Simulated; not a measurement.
## Swapping OH for F on Ge: the HOMO–LUMO gap

On one Ge centre that keeps CH3, n of the OH ligands are replaced by F. The HOMO–LUMO gap y in eV at wB97M-V/def2-TZVPP. Shapes, held fixed at every level: PBE0-D4/def2-TZVP. Flexible molecules stand in one conformer, not always the lowest. Programs: an electronic-structure code.

| molecule | n | y (eV) |
| --- | --- | --- |
| Ge(CH3)(OH)3 | 0 | 12.66 |
| Ge(CH3)(OH)2F | 1 | ? |
| Ge(CH3)(OH)F2 | 2 | 14.00 |
| Ge(CH3)F3 | 3 | 14.47 |

Task: Fit y = c + s·n to the known rows and predict Ge(CH3)(OH)2F.

Result: 
1. Means of the 3 rows: n = 1.66667, y = 13.710.
2. Σ(Δn)² = 4.6667, Σ(Δn·Δy) = 2.86, so the slope is 2.86/4.6667 = 0.61285.
3. Intercept: 13.710 − (0.61285) × 1.66667 = 12.689. The largest residual of the fit is 0.085.
4. Ge(CH3)(OH)2F: 12.689 + (0.61285) × 1 = 13.30 eV.

The run gave 13.20 eV, so the prediction is off by +0.10 eV, about the scatter of the fit. The steps per swap are +0.54, +0.80, +0.47 eV. Other levels give for Ge(CH3)(OH)2F: B3LYP-D4/def2-TZVPP 8.53; wB97X-V/def2-TZVPP 13.67 eV. Orbital gaps aren't excitation energies, and the LUMO depends on the basis. Relativity is left out for Ge unless named.

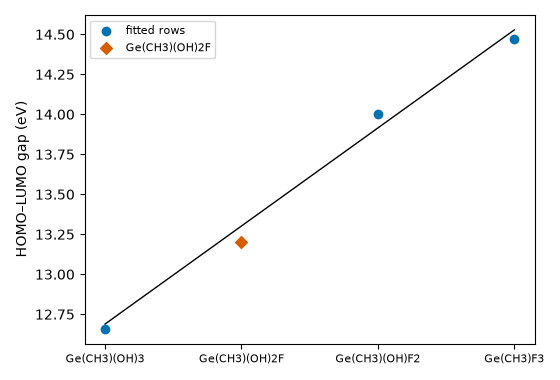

The fitted line, with the withheld member.

Wall times with 8 to 11 atoms in the input: B3LYP-D4/def2-TZVPP single point (4 runs), 1.4 to 5.5 s each; wB97X-V/def2-TZVPP single point (4 runs), 2.1 to 7.5 s each; wB97M-V/def2-TZVPP single point (4 runs), 3.1 to 11 s each. They ran on 4 threads of various AMD EPYC and Intel Xeon processors (where recorded). This isn't a like-for-like benchmark. Some hosts were shared with other jobs. The program was a development build.
